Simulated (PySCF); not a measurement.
# C3H5Cl (SMILES C/C=C/Cl) at 6 levels

Wanted: a comparison of 6 runs (HF/STO-3G, PBE0/cc-pVDZ, TPSS/cc-pVDZ, wB97X/cc-pVDZ, SCS-MP2/cc-pVDZ, CCSD(T)/cc-pVDZ) of C3H5Cl. The job is set up through a Python script.

The results are computed with PySCF 2.14.0.

2 further runs of the same task are left out: 2 set aside as unsound or not needed.

### 1 The structure to begin with

The species is C3H5Cl (9 atoms), meant as a singlet with charge 0. As SMILES, `C/C=C/Cl`. The coordinates come from a PBE0-D4/def2-TZVP relaxation.

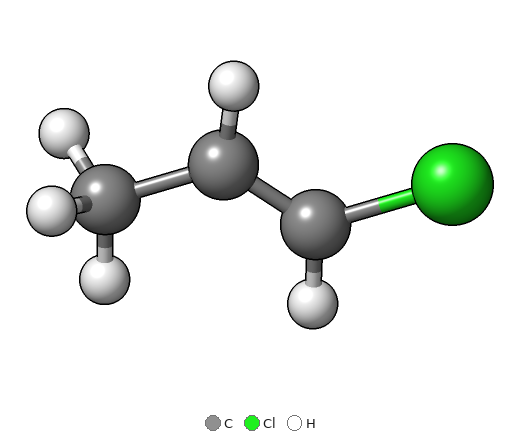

Viewed from a chosen angle; carbon grey, chlorine green, hydrogen white.

### 2 A single-point energy at HF/STO-3G (run 1)

The input, calc.py:

```python
from pyscf import gto

mol = gto.M(
    atom='''
C      0.174030     1.081720    -0.481760
C      0.079560    -0.394680    -0.311190
C     -0.271700    -0.974230     0.824660
Cl    -0.380880    -2.682470     1.023190
H     -0.499480     1.426620    -1.272190
H     -0.080490     1.611010     0.438130
H      1.185800     1.376040    -0.776810
H      0.312930    -1.019920    -1.168380
H     -0.519780    -0.424080     1.724330
''',
    verbose=3,
    max_memory=1860,
    basis='sto-3g',
)

myscf = mol.RHF()
myscf.conv_tol = 1e-10
myscf.kernel()
if not myscf.converged:
    myscf = myscf.newton().run(myscf.mo_coeff, myscf.mo_occ)

energy = myscf.e_tot
print('E = %.10f Eh' % energy)
```

Run with:

```console
$ OMP_NUM_THREADS=1 python calc.py
```

The program printed:

```text
converged SCF energy = -569.66266429886
E = -569.6626642989 Eh
```

It took 0.82 s on 1 thread of Arm Neoverse V1, shared host; peak memory 0.12 GiB.

### 3 A single-point energy at PBE0/cc-pVDZ (run 2)

The input, run.py:

```python
from pyscf import gto, dft

system = gto.M(
    atom=[
    ('C', (0.174030, 1.081720, -0.481760)),
    ('C', (0.079560, -0.394680, -0.311190)),
    ('C', (-0.271700, -0.974230, 0.824660)),
    ('Cl', (-0.380880, -2.682470, 1.023190)),
    ('H', (-0.499480, 1.426620, -1.272190)),
    ('H', (-0.080490, 1.611010, 0.438130)),
    ('H', (1.185800, 1.376040, -0.776810)),
    ('H', (0.312930, -1.019920, -1.168380)),
    ('H', (-0.519780, -0.424080, 1.724330)),
],
    verbose=3,
    max_memory=1860,
    basis='cc-pvdz',
    spin=0,
)

ks = dft.RKS(system)
ks.xc = 'pbe0'
ks.grids.level = 5
ks.conv_tol = 1e-10
ks.kernel()
if not ks.converged:
    ks = ks.newton().run(ks.mo_coeff, ks.mo_occ)

etot = ks.e_tot
print(f'total energy: {etot:.8f} hartree')
```

Run with:

```console
$ OMP_NUM_THREADS=1 python run.py
```

The program printed:

```text
converged SCF energy = -577.219211351628
total energy: -577.21921135 hartree
```

Run time: 20 s. Hardware: 1 thread of Arm Neoverse V1, shared host; peak memory 0.43 GiB.

Runs 3 to 5 aren't shown in full; the table further down has their settings and results.

### 4 A single-point energy at CCSD(T)/cc-pVDZ (run 6)

The input, input.py:

```python
from pyscf import gto, scf, cc

mol = gto.Mole()
mol.atom = '''
C      0.328869     2.044155    -0.910394
C      0.150347    -0.745837    -0.588064
C     -0.513439    -1.841028     1.558382
Cl    -0.719759    -5.069134     1.933549
H     -0.943880     2.695921    -2.404091
H     -0.152104     3.044368     0.827946
H      2.240837     2.600339    -1.467958
H      0.591352    -1.927369    -2.207918
H     -0.982242    -0.801395     3.258511
'''
mol.spin = 0
mol.max_memory = 1860
mol.unit = 'bohr'
mol.verbose = 4
mol.basis = 'cc-pvdz'
mol.build()

mf = scf.RHF(mol)
mf.conv_tol = 1e-10
mf.kernel()
if not mf.converged:
    mf = mf.newton().run(mf.mo_coeff, mf.mo_occ)

mycc = cc.CCSD(mf, frozen=8)
mycc.kernel()
e_t = mycc.ccsd_t()
e_tot = mycc.e_tot + e_t
print('E(%s) = %.9f' % ('CCSD(T)', e_tot))
```

Run with:

```console
$ OMP_NUM_THREADS=1 python input.py
```

The program printed:

```text
PySCF version 2.14.0

[... 67 lines left out ...]
converged SCF energy = -576.004321455908
[... 12 lines left out ...]
Init t2, MP2 energy = -576.551252688814  E_corr(MP2) -0.546931232906154
[... 12 lines left out ...]
CCSD converged
[... 2 lines left out ...]
E(CCSD(T)) = -576.616486993
```

Run time: 29 s. Hardware: 1 thread of Arm Neoverse V1, shared host; peak memory 0.39 GiB.

### 5 All runs side by side

```
run            level  integration grid  frozen core orbitals  energy (Eh)  dipole moment (D) of the reference  HOMO energy (eV)  LUMO energy (eV)  wall time
  1        HF/STO-3G                 –                     –  -569.662664                                2.43             -8.41              7.86     0.82 s
  2     PBE0/cc-pVDZ                 5                     –  -577.219211                                1.92             -7.02              0.33       20 s
  3     TPSS/cc-pVDZ                 5                     –  -577.558538                                1.85             -5.88             -0.50       42 s
  4    wB97X/cc-pVDZ                 5                     –  -577.479965                                1.98             -9.36              2.58       31 s
  5  SCS-MP2/cc-pVDZ                 –                     8  -576.544432                                2.15             -9.61              4.39        2 s
  6  CCSD(T)/cc-pVDZ                 –                     8  -576.616487                                2.15             -9.61              4.39       29 s
```

### 6 Outcome

```
                                          quantity          value
                               run 6: total energy  -576.61649 Eh
       run 6: dipole moment (Hartree–Fock density)         2.15 D
        run 6: HOMO energy (Hartree–Fock orbitals)       -9.61 eV
        run 6: LUMO energy (Hartree–Fock orbitals)        4.39 eV
      run 6: HOMO–LUMO gap (Hartree–Fock orbitals)       14.00 eV
run 6: correlation energy (8 core orbitals frozen)     -612.2 mEh
                             run 6: (T) correction     -18.72 mEh
                              run 6: T1 diagnostic          0.010
```

**Reading.** Over runs 1, 2, 3, 4 the dipole moment (its size) runs from 1.85 D (TPSS/cc-pVDZ) to 2.43 D (HF/STO-3G). The two ends differ in method and basis. Over runs 1, 2, 3, 4 the HOMO–LUMO gap runs from 5.37 eV (TPSS/cc-pVDZ) to 16.27 eV (HF/STO-3G). Totals of different functionals can't be ranked against each other. In run 1 the basis is minimal, so the values are rough. All runs together took 2.1 min, the longest 42 s.
